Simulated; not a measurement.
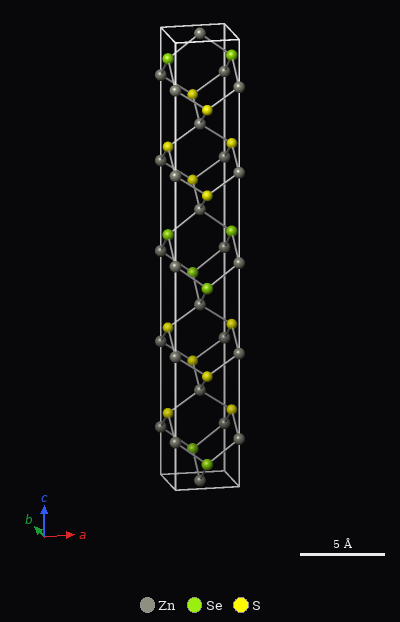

*The structure as given in the input (ball-and-stick view of the cell 2 times as large as that of the calculation, set on its symmetry axes, seen slightly off an axis). An atom can appear more than once, as a periodic image.*

Near neighbours in the periodic cell (some may lie outside the picture): Zn has 4 S at 2.37 Å; Zn has 2 S at 2.37 Å and 2 Se at 2.46 Å; Zn has 4 Se at 2.46 Å; Se has 4 Zn at 2.46 Å; S has 4 Zn at 2.37 Å.

## Single-point calculation, with input and output: Zn5Se2S3

System: Zn5Se2S3 (10 atoms in the cell).
Method: DFT PBE, scalar-relativistic, plane waves, PAW, no spin polarisation.

The structure was made by a generator, so it may or may not be a known phase.

## The input
```yaml
crystal:
  lattice:
    - [-1.9659731, 1.9659731, 13.8875556]
    - [1.9659731, -1.9659731, 13.8875556]
    - [1.9659731, 1.9659731, -13.8875556]
  atoms:
    - { symbol: Zn, position: [0.702238, 0.702238, 0.0] }
    - { symbol: Zn, position: [0.297762, 0.297762, 0.0] }
    - { symbol: Zn, position: [0.893476, 0.893476, 0.0] }
    - { symbol: Zn, position: [0.5, 0.5, 0.0] }
    - { symbol: Zn, position: [0.106524, 0.106524, 0.0] }
    - { symbol: Se, position: [0.446779, 0.946779, 0.5] }
    - { symbol: Se, position: [0.053221, 0.553221, 0.5] }
    - { symbol: S, position: [0.25, 0.75, 0.5] }
    - { symbol: S, position: [0.84562, 0.34562, 0.5] }
    - { symbol: S, position: [0.65438, 0.15438, 0.5] }
basis:
  ecutwfc: 420
kpoints:
  mp_grid: { grid: [10, 10, 10] }
hamiltonian:
  xc: pbe
scf:
  occupations: { method: gaussian, width: 0.02 }
output:
  forces: false
  stress: false
  eigenvalues: true
  eigenstates:
    kpoints:
      - [0.0, 0.0, 0.0]
      - [-0.006257887, 0.006257887, 0.006257887]
      - [0.006257887, -0.006257887, -0.006257887]
      - [0.006257887, -0.006257887, 0.006257887]
      - [-0.006257887, 0.006257887, -0.006257887]
      - [0.044205462, 0.044205462, -0.044205462]
      - [-0.044205462, -0.044205462, 0.044205462]
      - [0.0, 0.0, 0.008849988]
      - [0.0, 0.0, -0.008849988]
      - [0.026832988, 0.035682976, -0.026832988]
      - [-0.026832988, -0.035682976, 0.026832988]
      - [0.035682976, 0.026832988, -0.026832988]
      - [-0.035682976, -0.026832988, 0.026832988]
      - [0.025522036, 0.025522036, -0.01829605]
      - [-0.025522036, -0.025522036, 0.01829605]
      - [0.0, 0.0, 0.0]
      - [-0.006257887, 0.006257887, 0.006257887]
      - [0.006257887, -0.006257887, -0.006257887]
      - [0.006257887, -0.006257887, 0.006257887]
      - [-0.006257887, 0.006257887, -0.006257887]
      - [0.044205462, 0.044205462, -0.044205462]
      - [-0.044205462, -0.044205462, 0.044205462]
      - [0.0, 0.0, 0.008849988]
      - [0.0, 0.0, -0.008849988]
      - [0.026832988, 0.035682976, -0.026832988]
      - [-0.026832988, -0.035682976, 0.026832988]
      - [0.035682976, 0.026832988, -0.026832988]
      - [-0.035682976, -0.026832988, 0.026832988]
      - [0.025522036, 0.025522036, -0.01829605]
      - [-0.025522036, -0.025522036, 0.01829605]
    e_range: [-3.036594, 3.036594]
checkpoint:
  read: start.run
  write: ck
  compress: false
  write_wavefunctions: false
  write_every: 100000
```

Machine: 4 threads of Intel Xeon (Granite Rapids), 192 GiB of memory available, shared host.

Command:
```bash
dft run input.yaml --threads 4 --pin off --max-ram 8192MiB --backend cpu --events-out ev --progress --plain --runs-dir out
```

## What the program printed
```
Warning: checkpoint.read: basis.xc_grid differs: saved 2, current 1 (points along each axis for each point of the dense box; where the key is left out runs that use forces, runs that use the stress, dielectric runs by a finite field, finite-displacement phonons, runs of phonons.displacement_patterns under a GGA or a meta-GGA, phonons by method: dfpt, dielectric runs by the response, runs on support functions, runs on PAW files under a meta-GGA or a hybrid on one, runs at kind: all_electron or under a hybrid on a GGA, runs under a text's formulas of a gradient, and runs on PAW files that evaluate rPW86 or Becke's exchange or LYP's correlation can take a finer level, which can go by the root key accuracy; a number is taken as typed: the saved number, typed, holds this deck to the state's level, where the deck is accepted there); the SCF iterates at this deck's level from the saved density; a trajectory continued from that state goes on on another energy surface; basis.xc_grid: 2, typed and accepted, keeps it on the saved one
Warning: checkpoint.read: basis.fft_grid_basis: the saved state records [[1, -1, 0], [0, 1, 0], [1, 0, 1]]; without it this run's FFT boxes would lie on [[1, 0, 1], [0, 1, 1], [0, 0, 1]]; this run lays them on the saved basis, on which the saved density and orbitals are stored
Engine: dft, x86_64-unknown-linux-gnu
Pseudopotentials: kind: paw
Pseudopotential: Zn, paw, valence charge 12, recommended cutoff 420 eV (normal), Zn.paw
Pseudopotential: Se, paw, valence charge 16, recommended cutoff 420 eV (normal), Se.paw
Pseudopotential: S, paw, valence charge 6, recommended cutoff 420 eV (normal), S.paw
Functional definition: PBE
  parameter kappa = 0.804
  parameter beta = 0.06672455060314922
  exchange = pbe_x(kappa = kappa, mu = beta*pi^2/3)
  correlation = pbe_c(beta = beta)
Crystal: 10 atoms, lattice volume = 214.704 Å³
Basis set: ecut = 420 eV, 4227 PW (Γ), FFT grids on a1−a2, a2, a1+a3
Bands: 66, of which v1, the nominal top of the filled ones, is band 55 counted from 1 (54 counted from 0)
Symmetry: 8 space group operations
Space group: I-4m2 (ITA 119), of the structure as read, at distance tolerance 6.0e-5 Å
k-points: 102 of 1000 (time reversal used)
Non-local potential: Zn, projectors of the file, l = 0: 2, l = 1: 2, l = 2: 3, l = 3: 1
Non-local potential: Se, projectors of the file, l = 0: 2, l = 1: 2, l = 2: 3, l = 3: 1
Non-local potential: S, projectors of the file, l = 0: 2, l = 1: 2, l = 2: 2
PAW form: soft (Blöchl's): semilocal exchange-correlation on the pseudo side does not see the compensation charge
PAW one-centre angular grid: Zn, 590 points (default); XC on 64 Gauss nodes
PAW one-centre angular grid: Se, 590 points (default); XC on 64 Gauss nodes
PAW one-centre angular grid: S, 110 points (default); XC on 64 Gauss nodes
Initial density: read from a saved state, or passed on in memory by an earlier SCF of this step, an earlier step, the calling program or the single point that the run made first
Initial wavefunctions: pseudopotential atomic-orbital guess
Functional: x = pbe(κ = 0.804, μ = 0.2195149727645171), c = pbe(β = 0.06672455060314922)
iter 1 solved again at ethr=3.97e-8 eV; its pass at ethr=3.10e-3 eV (dr2=4.37e-5 eV) is discarded
SCF iter   1: F=—  HF=-30247.195895 eV  |F-HF|=—  |Δ(HF+E_count)|=         —  Δρ=1.95e-6  dr2=9.01e-9  ethr=3.97e-8  ⟨swp⟩=4.0  Hψ=49980  notcnv=0  defer=5
preconditioner: auto → Resta (q_TF=auto, 2.441 Å⁻¹)  ε∞=6.2  [insulator: Δε(μ)=1.537 eV  Ē_g=10.558 eV  σ=0.020 eV  W_gap=1.00  n_scr=62 (ndim 8)  ℏωp=24.0 eV  f_vac=0.067  D(μ)=0.00/eV (n_scr^D=0)  ε∞_Penn≈6.2]
SCF iter   2: F=-30247.195895 eV  HF=-30247.195895 eV  |F-HF|=5.42e-9  |Δ(HF+E_count)|=   2.82e-7  Δρ=1.20e-6  dr2=3.74e-9  ethr=8.19e-12  ⟨swp⟩=6.3  Hψ=22037  notcnv=0
SCF 1 converged in 2 iterations: F = -30247.195895 eV  dr2 = 3.74e-9
  greatest PAW one-centre occupation: 1.000 electrons in one spin orbital (limit 2), on the Se atom at site 6 (counted from 0), in its partial waves of l = 2
NSCF: frozen V_eff on 30 k-points
SCF converged after 2 iterations
Free energy (F): -30247.195895 eV
Harris-Foulkes:  -30247.195895 eV  (|F-HF|=5.42e-9)
Internal energy: -30247.195895 eV  (E = F + TS)
E sigma→0 (E₀):  -30247.195895 eV
Fermi energy:    6.751912 eV
--- Per-component energies (eV) ---
  E_band       = -779.524420
  E_kinetic    = 1211.911705
  E_local      = -16341.524706  (includes V_loc(G=0)·N_el)
  E_nonlocal   = 1966.056941
  E_hartree    = 7333.365419
  E_xc         = -1184.332417
  E_vxc        = -716.727221  (∫ρ·V_xc dr)
  E_paw        = -14765.744774  (= ΣΔE_a)
  E_vpaw       = -1565.968987  (= ΣTr[D̂ρ^β])
  E_aug_tail   = -0.002958  (compensation charges beyond the density's cutoff)
  E_ewald      = -8466.925106
  E_smearing   = -0.000000  (= −TS)
  E_closure    = -0.000000  (closes the sum)
  Σ components = -30247.195895   (vs F -30247.195895, Δ=0.00e0)
--- Band table (eV; the first three rows and the last of 102) ---
  k-point 0: bands = ["-40.6679", "-40.6679", "-40.6669", "-40.6669", "-40.6667", "-40.6667", "-40.6556", "-40.6555", "-40.6515", "-40.6514", "-7.1393", "-6.7975", "-6.7815", "-6.1724", "-6.1333", "-0.5080", "-0.4943", "-0.4795", "-0.4795", "-0.4776", "-0.3926", "-0.3860", "-0.3860", "-0.3729", "-0.3264", "-0.3264", "-0.2117", "-0.2117", "-0.1610", "-0.1610", "-0.0597", "-0.0526", "-0.0451", "-0.0230", "-0.0164", "0.0053", "0.0228", "0.0343", "0.0349", "0.0655", "1.7120", "1.8304", "3.6717", "3.6717", "3.7908", "3.7929", "4.0679", "4.0679", "5.0119", "5.0119", "5.0463", "5.0463", "5.8599", "5.9835", "5.9835", "7.5201", "9.2693", "9.3679", "9.6667", "9.6789", "9.8098", "9.9962", "10.6670", "10.6827", "12.0491", "12.0491"]
  k-point 1: bands = ["-40.6679", "-40.6679", "-40.6669", "-40.6669", "-40.6667", "-40.6667", "-40.6555", "-40.6555", "-40.6515", "-40.6514", "-7.0489", "-6.7292", "-6.7123", "-6.1534", "-6.1231", "-0.4869", "-0.4777", "-0.4567", "-0.4558", "-0.4395", "-0.3836", "-0.3818", "-0.3671", "-0.3429", "-0.3261", "-0.3193", "-0.2284", "-0.2124", "-0.1692", "-0.1496", "-0.0585", "-0.0471", "-0.0431", "-0.0188", "-0.0159", "0.0019", "0.0133", "0.0265", "0.0796", "0.1065", "1.6494", "1.7471", "3.2623", "3.3003", "3.4763", "3.6013", "3.8802", "4.0685", "4.7177", "4.7327", "4.9301", "5.2642", "5.4578", "5.6035", "5.7034", "8.4520", "9.7523", "9.7617", "9.8196", "9.9670", "10.2507", "10.4540", "11.1847", "11.2117", "11.5488", "12.4171"]
  k-point 2: bands = ["-40.6679", "-40.6678", "-40.6668", "-40.6668", "-40.6668", "-40.6667", "-40.6554", "-40.6553", "-40.6515", "-40.6515", "-6.8003", "-6.5461", "-6.5262", "-6.1058", "-6.0992", "-0.4949", "-0.4195", "-0.3849", "-0.3813", "-0.3712", "-0.3542", "-0.3540", "-0.3112", "-0.3014", "-0.2973", "-0.2837", "-0.2550", "-0.2167", "-0.1327", "-0.0929", "-0.0710", "-0.0472", "-0.0273", "-0.0218", "-0.0121", "-0.0037", "0.0022", "0.0110", "0.1731", "0.1974", "1.4938", "1.5315", "2.5202", "2.5638", "3.0681", "3.1978", "3.7234", "3.8776", "4.0242", "4.0924", "4.1367", "5.0004", "5.0465", "5.3460", "5.3630", "9.6844", "10.0445", "10.0534", "10.6351", "10.9595", "11.0838", "11.3204", "11.5197", "12.1983", "12.2299", "12.5733"]
  k-point 101: bands = ["-40.6679", "-40.6679", "-40.6669", "-40.6669", "-40.6667", "-40.6667", "-40.6556", "-40.6555", "-40.6515", "-40.6514", "-7.0794", "-7.0072", "-6.4549", "-6.4538", "-6.0287", "-0.5082", "-0.4938", "-0.4783", "-0.4768", "-0.4768", "-0.4027", "-0.4027", "-0.3926", "-0.3749", "-0.2775", "-0.2775", "-0.2620", "-0.2620", "-0.1456", "-0.1456", "-0.0600", "-0.0448", "-0.0415", "-0.0400", "-0.0252", "-0.0183", "0.0115", "0.0167", "0.0363", "0.1685", "1.3482", "2.6754", "2.6832", "3.6295", "3.6295", "4.2500", "4.2500", "4.5796", "4.5796", "4.9627", "5.0555", "5.4454", "5.4454", "5.8730", "5.8730", "8.3892", "8.5215", "9.1606", "9.5494", "9.8454", "9.9218", "10.1390", "10.2418", "11.5486", "11.5864", "12.4204"]
```

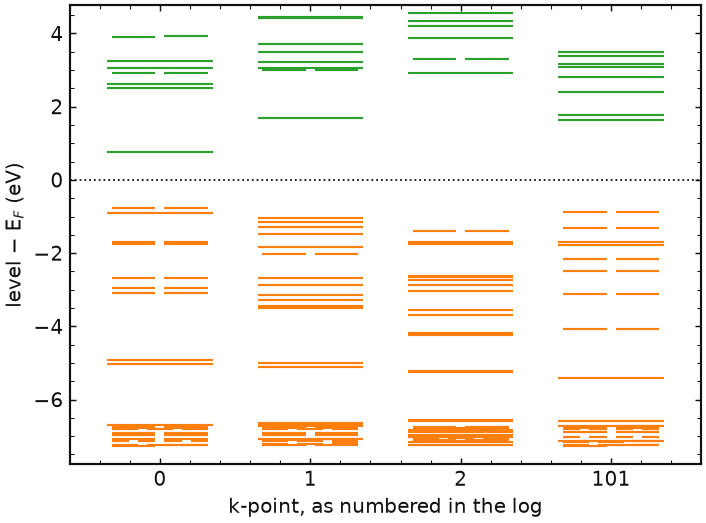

*Kohn–Sham levels near the Fermi level (dotted) at the few k-points that the log prints; levels within 0.02 eV of each other stand side by side.*

Among these points the highest filled and lowest empty levels are 1.54 eV apart, which is the gap on the mesh.

## Summary

- outcome: converged
- space group (tolerance 0.01 Å): I-4m2 (119)
- electrons treated: 110
- free energy: −30247.1959 eV
- Fermi energy: 6.752 eV
- gap on the k-point mesh: 1.54 eV
- wall time: 20 s (CPU time 77 s)
- peak memory: 1.3 GiB
